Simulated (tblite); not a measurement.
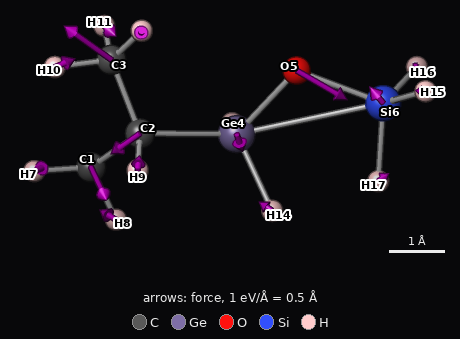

Starting geometry of C$_{3}$H$_{11}$GeOSi (multiplicity 2) with the computed forces as purple arrows. A ball-and-stick model, seen at a tilt.

Method: GFN2-xTB geometry optimisation, gas phase in tblite. 

Question: Is this structure relaxed? If not, where do the atoms go?

Answer: It isn't relaxed: the largest force vector, on a C atom, is 2.57 eV/Å. The final displacements follow the starting forces only in part (cosine between the two patterns 0.32). The atom that moves furthest after the best rigid fit is an H atom (1.73 Å). By element the largest moves are H 1.73 Å, O 1.53 Å, Ge 0.84 Å, C 0.65 Å, Si 0.47 Å. Near-neighbour distances that change, for instance: Ge–Si 2.796 → 3.280 Å, C–Ge 1.932 → 2.111 Å, O–Si 1.721 → 1.621 Å, C–C 1.525 → 1.434 Å. Bond angles that change, for instance: Ge–O–Si 106.8° → 152.2°, C–C–H 106.1° → 120.8°, C–C–H 110.7° → 120.4°. Among other motions, groups turn about O–Si by about 175°, Ge–O by about 160°, C–Ge by about 35°. After 158 geometry steps the energy has fallen by 133.0 kJ/mol.

Run time: the GFN2-xTB geometry optimisation behind this (17 atoms in its input) took 1 s on one thread of Arm Neoverse V2, with a peak memory of 0.18 GiB. The host was shared with other jobs.
